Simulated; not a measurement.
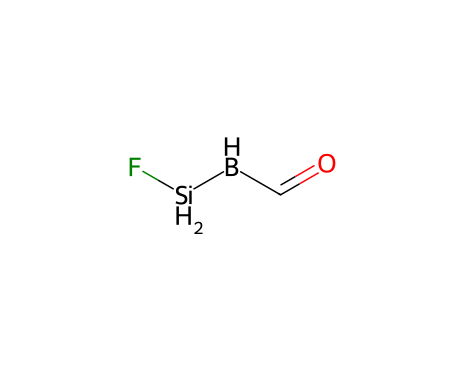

A structural formula.

**Transcribe the drawing into SMILES.**

O=CB[SiH2]F

**What is the molecular formula?**

CH4BFOSi.

**An optimisation with PBE0-D4/def2-TZVP gave a structure of which point group?**

C1. Other conformers may differ.

The parts below concern this one geometry. Atoms keep their numbers from picture to picture. The computed structure is the end point of a PBE0-D4/def2-TZVP optimisation.

Shape

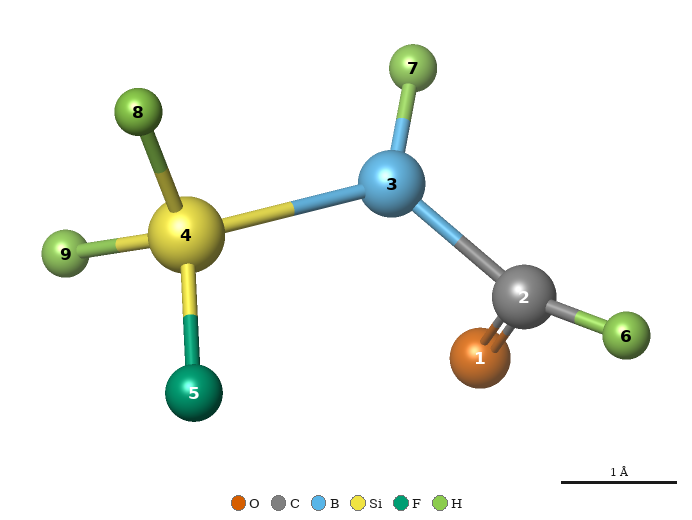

Numbered structure.

Give these bond angles: O1–C2–B3, O1–C2–H6, B3–C2–H6, C2–B3–Si4, C2–B3–H7, Si4–B3–H7, B3–Si4–F5, B3–Si4–H8, B3–Si4–H9, F5–Si4–H8, F5–Si4–H9.

```csv
angle,degrees
O1–C2–B3,90.0
O1–C2–H6,122.9
B3–C2–H6,147.1
C2–B3–Si4,120.9
C2–B3–H7,117.0
Si4–B3–H7,122.0
B3–Si4–F5,110.9
B3–Si4–H8,109.8
B3–Si4–H9,112.6
F5–Si4–H8,107.4
F5–Si4–H9,107.2
```

Dipole moment

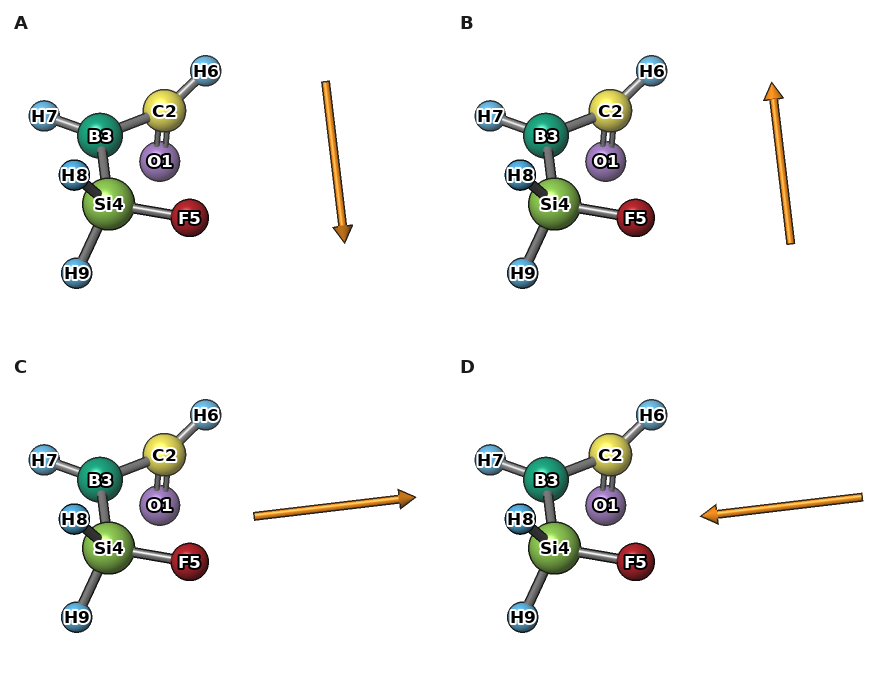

The same molecule four times, each with an arrow. Level of theory: RKS ωB97M-V/def2-TZVPP.

**Which arrow points along the dipole moment, from the negative to the positive end?**

B. The dipole moment is 2.25 D; it points from the side of H9 to the side of H6 (the outermost atoms at the two ends).

Electronic properties

Properties computed with RKS revPBE-D4/def2-TZVPP.

**What is the HOMO–LUMO gap?**

3.80 eV.

**Estimate the HOMO energy (Kohn–Sham orbital).**

−6.77 eV.

**Estimate the dispersion correction.**

−50.0 kJ/mol.

Vibrations

Harmonic vibrations computed with RKS PBE0-D4/def2-TZVP at a stationary point of the same level.

**How many vibrational modes are there, and where do they lie?**

21 modes: 62, 95, 137, 184, 350, 497, 584, 725, 745, 845, 869, 906, 941, 1010, 1093, 1364, 1689, 2206, 2223, 2631, 3039 cm⁻¹.

Wall times with 9 atoms in the input: revPBE-D4/def2-TZVPP single point, 3.2 s; wB97M-V/def2-TZVPP single point, 19 s; PBE0-D4/def2-TZVP relaxation, 73 s; PBE0-D4/def2-TZVP vibrational analysis, 3.3 min. They ran on 2 threads of Arm Neoverse V1. Launch command: `dft run in.yaml --threads 2 --pin off --events-out ev --progress --plain --max-ram 4352MiB`. Each time covers all that its run computed. The hosts were shared, so the times are rough. The program was a development build.
